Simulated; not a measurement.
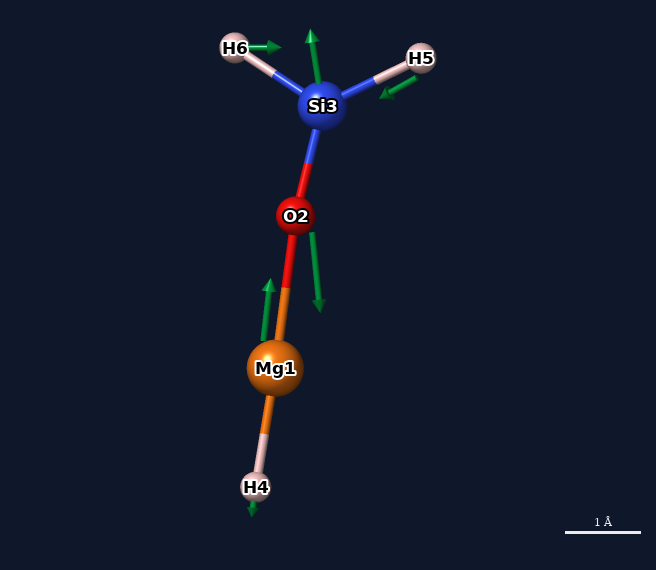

Arrows show the forces on the atoms, 0.5 Å of arrow for 1 eV/Å; forces under a tenth of the largest aren't drawn. State: charge +1, singlet. Level of theory: r2SCAN-D4/def2-TZVPP.

> On which atom is the force largest, and how large is it?

On O2: 2.20 eV/Å.

> Which bond do the forces act along most?

Mg1–O2, now 2.067 Å: the forces pull its atoms together, so a first step downhill shortens it.

List the force components in the frame of the picture (x right, y up, z towards the viewer), in eV/Å.

```json
{"atom": "Mg1", "Fx": "0.20", "Fy": "1.70", "Fz": "0.08"}
{"atom": "O2", "Fx": "0.22", "Fy": "−2.18", "Fz": "0.06"}
{"atom": "Si3", "Fx": "−0.24", "Fy": "1.49", "Fz": "0.08"}
{"atom": "H4", "Fx": "−0.06", "Fy": "−0.44", "Fz": "0.00"}
{"atom": "H5", "Fx": "−1.02", "Fy": "−0.58", "Fz": "−0.46"}
{"atom": "H6", "Fx": "0.91", "Fy": "0.01", "Fz": "0.24"}
```

Run time: the r2SCAN-D4/def2-TZVPP run behind this (6 atoms in its input) took 1.6 s (wall time) on 4 threads (processor not recorded). The program was a development build.
